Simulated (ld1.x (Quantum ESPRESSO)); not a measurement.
**Run report: Ho, pseudopotential generation**

- system: holmium (Ho, Z = 67), core [Kr] 4d10, reference valence 4f11 5s2 5p6 5d0 6s2 6p0, valence charge 21.
- method: PAW potential, PBEsol, fully relativistic, made with ld1.x (Quantum ESPRESSO) 7.5

### Input file
```
 &input
   title='Ho', zed=67., rel=2, dft='PBESOL', iswitch=3,
   config='[Xe] 4f11 5d0 6s2 6p0', rel_dist='average',
   nld=7, rlderiv=3.70, eminld=-6.0, emaxld=5.0, deld=0.02
 /
 &inputp
   pseudotype=3, lpaw=.true., tm=.true., lloc=-2, rcloc=1.40,
   nlcc=.true., new_core_ps=.true., rcore=0.85,
   which_augfun='PSQ', rmatch_augfun_nc=.true.,
   file_pseudopw='Ho.UPF', file_wfcaegen='ae.wfc', file_wfcncgen='nc.wfc', file_beta='beta', file_chi='chi', file_wfcusgen='us.wfc'
 /
8
5S  1  0   2.00   0.00  1.75  2.05  0.0
6S  2  0   2.00   0.00  1.75  2.05  0.0
5P  2  1   6.00   0.00  2.20  2.95  0.0
6P  3  1   0.00   0.00  2.20  2.95  0.0
5D  3  2   0.00   0.00  3.05  3.40  0.0
5D  3  2   0.00   2.10  3.05  3.40  0.0
4F  4  3  11.00   0.00  0.60  0.85  0.0
4F  4  3   0.00   1.80  0.60  0.85  0.0
 &test
   configts(1)='4f11 5s2 5p6 5d0 6s2 6p0'
 /
```

Command:
```bash
ld1.x < Ho.in > Ho.out
```

### Log
```
     Program LD1 v.7.5
     --------------------------- All-electron run ----------------------------

     Ho
     dirac relativistic calculation

     atomic number is 67.00
     dft =PBESOL   lsd =0 sic =0 latt =0  beta=0.20 tr2=1.0E-14
     Exchange-correlation= PBESOL
                           (   1   4  10   8   0   0   0)
     mesh =1265 r(mesh) =  99.01857 a.u. xmin = -7.00 dx = 0.01250
     1 Ry =  13.60569312 eV, c = 137.03599908

     n l j   nl                  e(Ry)          e(Ha)          e(eV)
     Spin orbit split results
     1 0 0.5 1S 1( 2.00)     -4072.9077     -2036.4538    -55414.7320
     2 0 0.5 2S 1( 2.00)      -680.8989      -340.4495     -9264.1015
     2 1 0.5 2P 1( 2.00)      -648.0825      -324.0413     -8817.6118
     2 1 1.5 2P 1( 4.00)      -585.1339      -292.5670     -7961.1529
     3 0 0.5 3S 1( 2.00)      -152.0544       -76.0272     -2068.8057
     3 1 0.5 3P 1( 2.00)      -137.7004       -68.8502     -1873.5090
     3 1 1.5 3P 1( 4.00)      -124.5543       -62.2772     -1694.6476
     4 0 0.5 4S 1( 2.00)       -30.0141       -15.0071      -408.3633
     4 1 0.5 4P 1( 2.00)       -24.3179       -12.1589      -330.8619
     4 1 1.5 4P 1( 4.00)       -21.3641       -10.6820      -290.6728
     3 2 1.5 3D 1( 4.00)       -99.9413       -49.9707     -1359.7709
     3 2 2.5 3D 1( 6.00)       -97.0682       -48.5341     -1320.6805
     5 0 0.5 5S 1( 2.00)        -3.6991        -1.8495       -50.3283
     5 1 0.5 5P 1( 2.00)        -2.1662        -1.0831       -29.4722
     5 1 1.5 5P 1( 4.00)        -1.7967        -0.8983       -24.4452
     4 2 1.5 4D 1( 4.00)       -11.9882        -5.9941      -163.1076
     4 2 2.5 4D 1( 6.00)       -11.4523        -5.7262      -155.8166
     4 3 2.5 4F 1( 4.71)        -0.2745        -0.1372        -3.7346
     4 3 3.5 4F 1( 6.29)        -0.2027        -0.1013        -2.7574
     5 2 1.5 5D 1( 0.00)        -0.0868        -0.0434        -1.1814
     5 2 2.5 5D 1( 0.00)        -0.0728        -0.0364        -0.9910
     6 0 0.5 6S 1( 2.00)        -0.2799        -0.1399        -3.8081
     6 1 0.5 6P 1( 0.00)        -0.0951        -0.0476        -1.2944
     6 1 1.5 6P 1( 0.00)        -0.0781        -0.0391        -1.0631
     Averaged results
     1 0     1S 1( 2.00)     -4072.9077     -2036.4538    -55414.7320
     2 0     2S 1( 2.00)      -680.8989      -340.4495     -9264.1015
     2 1     2P 1( 6.00)      -606.1168      -303.0584     -8246.6392
     3 0     3S 1( 2.00)      -152.0544       -76.0272     -2068.8057
     3 1     3P 1( 6.00)      -128.9363       -64.4682     -1754.2681
     4 0     4S 1( 2.00)       -30.0141       -15.0071      -408.3633
     4 1     4P 1( 6.00)       -22.3487       -11.1743      -304.0692
     3 2     3D 1(10.00)       -98.2175       -49.1087     -1336.3167
     5 0     5S 1( 2.00)        -3.6991        -1.8495       -50.3283
     5 1     5P 1( 6.00)        -1.9198        -0.9599       -26.1209
     4 2     4D 1(10.00)       -11.6667        -5.8333      -158.7330
     4 3     4F 1(11.00)        -0.2334        -0.1167        -3.1762
     5 2     5D 1( 0.00)        -0.0784        -0.0392        -1.0672
     6 0     6S 1( 2.00)        -0.2799        -0.1399        -3.8081
     6 1     6P 1( 0.00)        -0.0838        -0.0419        -1.1402

     final scf error:  9.4E-15 reached in  24 iterations

     Etot =  -25248.703007 Ry,  -12624.351503 Ha, -343526.104864 eV

     Ekin =   27784.233828 Ry,   13892.116914 Ha,  378023.759128 eV
     Encl =  -62378.699297 Ry,  -31189.349648 Ha, -848705.440044 eV
     Eh   =    9881.054904 Ry,    4940.527452 Ha,  134438.600750 eV
     Exc  =    -535.292442 Ry,    -267.646221 Ha,   -7283.024697 eV

     normalization and overlap integrals

     s(1S/1S) =  1.000000  <r> =   0.0207  <r2> =    0.0006  r(max) =   0.0132
     s(2S/2S) =  1.000000  <r> =   0.0875  <r2> =    0.0091  r(max) =   0.0749
     s(2P/2P) =  1.000000  <r> =   0.0729  <r2> =    0.0066  r(max) =   0.0569
     s(2P/2P) =  1.000000  <r> =   0.0801  <r2> =    0.0078  r(max) =   0.0621
     s(3S/3S) =  1.000000  <r> =   0.2295  <r2> =    0.0603  r(max) =   0.2113
     s(3P/3P) =  1.000000  <r> =   0.2192  <r2> =    0.0559  r(max) =   0.1985
     s(3P/3P) =  1.000000  <r> =   0.2327  <r2> =    0.0628  r(max) =   0.2113
     s(4S/4S) =  1.000000  <r> =   0.5188  <r2> =    0.3042  r(max) =   0.4821
     s(4P/4P) =  1.000000  <r> =   0.5286  <r2> =    0.3183  r(max) =   0.4881
     s(4P/4P) =  1.000000  <r> =   0.5597  <r2> =    0.3567  r(max) =   0.5131
     s(3D/3D) =  1.000000  <r> =   0.2054  <r2> =    0.0496  r(max) =   0.1687
     s(3D/3D) =  1.000000  <r> =   0.2096  <r2> =    0.0515  r(max) =   0.1708
     s(5S/5S) =  1.000000  <r> =   1.2774  <r2> =    1.8399  r(max) =   1.1420
     s(5P/5P) =  1.000000  <r> =   1.4453  <r2> =    2.3826  r(max) =   1.2465
     s(5P/5P) =  1.000000  <r> =   1.5570  <r2> =    2.7706  r(max) =   1.3268
     s(4D/4D) =  1.000000  <r> =   0.5902  <r2> =    0.4048  r(max) =   0.5196
     s(4D/4D) =  1.000000  <r> =   0.6013  <r2> =    0.4201  r(max) =   0.5261
     s(4F/4F) =  1.000000  <r> =   0.8439  <r2> =    0.9941  r(max) =   0.5196
     s(4F/4F) =  1.000000  <r> =   0.8676  <r2> =    1.0693  r(max) =   0.5261
     s(5D/5D) =  1.000000  <r> =   3.4211  <r2> =   15.2216  r(max) =   2.0551
     s(5D/5D) =  1.000000  <r> =   3.6311  <r2> =   17.2088  r(max) =   2.1604
     s(6S/6S) =  1.000000  <r> =   4.0478  <r2> =   18.6818  r(max) =   3.4308
     s(6P/6P) =  1.000000  <r> =   5.5567  <r2> =   35.8020  r(max) =   4.5168
     s(6P/6P) =  1.000000  <r> =   5.9823  <r2> =   41.5273  r(max) =   4.8081

     ------------------------ End of All-electron run ------------------------

     --------------------- Generating PAW atomic setup --------------------

      Generating local potential from pseudized AE potential:
      Matching radius rcloc =   1.4000
      Enforcing V''(0)=0 (lloc=-2)

      Local pseudo, rcloc= 1.412 Estimated cut-off energy=    15.94 Ry

      Computing core charge for nlcc:

       r > 0.86 : true rho core
      Core charge pseudized with two Bessel functions
      Integrated core pseudo-charge :  23.05

     Fully relativistic calculation: |psi|^2

     Wfc 5S LC norm =  0.99970878 SC norm =  0.00029122 missing  0.00000000
     Speed at rcutus      0.543 a.u.,  v/c =  0.003961,  (v/c)^2 = -0.00001569

     Wfc 6S LC norm =  0.99997302 SC norm =  0.00002558 missing  0.00000141
     Speed at rcutus      0.375 a.u.,  v/c =  0.002738,  (v/c)^2 =  0.00000750

     Wfc 5P LC norm =  0.99977350 SC norm =  0.00022649 missing  0.00000001
     Speed at rcutus      0.218 a.u.,  v/c =  0.001591,  (v/c)^2 = -0.00000253

     Wfc 5P LC norm =  0.99980405 SC norm =  0.00019592 missing  0.00000004
     Speed at rcutus      0.237 a.u.,  v/c =  0.001727,  (v/c)^2 = -0.00000298

     Wfc 6P LC norm =  0.99998649 SC norm =  0.00001334 missing  0.00000017
     Speed at rcutus      0.278 a.u.,  v/c =  0.002030,  (v/c)^2 =  0.00000412

     Wfc 6P LC norm =  0.99998814 SC norm =  0.00000985 missing  0.00000201
     Speed at rcutus      0.232 a.u.,  v/c =  0.001694,  (v/c)^2 =  0.00000287

     Wfc 5D LC norm =  0.99995324 SC norm =  0.00004670 missing  0.00000006
     Speed at rcutus      0.332 a.u.,  v/c =  0.002425,  (v/c)^2 =  0.00000588

     Wfc 5D LC norm =  0.99995835 SC norm =  0.00003918 missing  0.00000247
     Speed at rcutus      0.337 a.u.,  v/c =  0.002462,  (v/c)^2 =  0.00000606

     Wfc 4F LC norm =  0.99939625 SC norm =  0.00060375 missing  0.00000000
     Speed at rcutus      3.563 a.u.,  v/c =  0.025997,  (v/c)^2 =  0.00067586

     Wfc 4F LC norm =  0.99941305 SC norm =  0.00058690 missing  0.00000005
     Speed at rcutus      3.570 a.u.,  v/c =  0.026053,  (v/c)^2 =  0.00067878
      Wfc-us  5S rcutus= 2.055  Estimated cut-off energy=    13.03 Ry
      Wfc-us  6S rcutus= 2.055  Estimated cut-off energy=    26.19 Ry
      Wfc-us  5P rcutus= 2.916  Estimated cut-off energy=    10.42 Ry
      Wfc-us  5P rcutus= 2.916  Estimated cut-off energy=    10.27 Ry
      Wfc-us  6P rcutus= 2.916  Estimated cut-off energy=    19.56 Ry
      Wfc-us  6P rcutus= 2.916  Estimated cut-off energy=    19.30 Ry
      Wfc-us  5D rcutus= 3.388  Estimated cut-off energy=     9.90 Ry
      Wfc-us  5D rcutus= 3.388  Estimated cut-off energy=     9.86 Ry
      Wfc-us  5D rcutus= 3.388  Estimated cut-off energy=    10.03 Ry
      Wfc-us  5D rcutus= 3.388  Estimated cut-off energy=     9.93 Ry
      Wfc-us  4F rcutus= 0.857  Estimated cut-off energy=   212.83 Ry
      Wfc-us  4F rcutus= 0.857  Estimated cut-off energy=   212.65 Ry
      Wfc-us  4F rcutus= 0.857  Estimated cut-off energy=   224.92 Ry
      Wfc-us  4F rcutus= 0.857  Estimated cut-off energy=   223.87 Ry

     Required augmentation: PSQ   radius:    3.400000

     Q pseudized with Bessel functions
     Expected ecutrho=    1512.8676 due to l1=  3   l2=  3

 %%%%%%%%%%%%%%%%%%%%%%%%%%%%%%%%%%%%%%%%%%%%%%%%%%%%%%%%%%%%%%%%%%%%%%%%%%%%%%
     Error in routine new_paw_hamiltonian (1):
     negative rho
 %%%%%%%%%%%%%%%%%%%%%%%%%%%%%%%%%%%%%%%%%%%%%%%%%%%%%%%%%%%%%%%%%%%%%%%%%%%%%%

     stopping ...
```

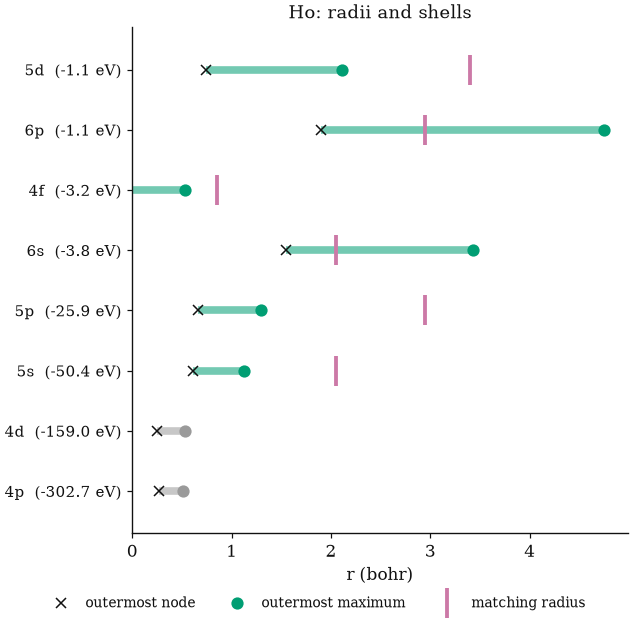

**Figure 1.** Outer shells of the all-electron reference atom: each bar runs from the outermost node (or the nucleus) to the outermost maximum of u(r); the tick is the radius chosen for the pseudo-wave. Shells without a tick have no pseudo-wave of their own. Levels, nodes and maxima are from ld1.x, scalar-relativistic.

- Radii against the shells: 5s: 2.05 bohr, outside the maximum; 5p: 2.95 bohr, outside the maximum; 6s: 2.05 bohr, between node and maximum; 4f: 0.85 bohr, outside the maximum; 6p: 2.95 bohr, between node and maximum; 5d: 3.40 bohr, outside the maximum.

### Outcome

```tsv
quantity	value
outcome	ended with an error
hardware	1 CPU thread, shared host
```

### Diagnosis

The generator stopped with the message “new_paw_hamiltonian: negative rho”. In words: the spherical valence density built from the smooth waves and the augmentation charge turned negative at some radius.

Cost: the calculation behind this lasted 0.22 s of wall time on one thread (processor not recorded).
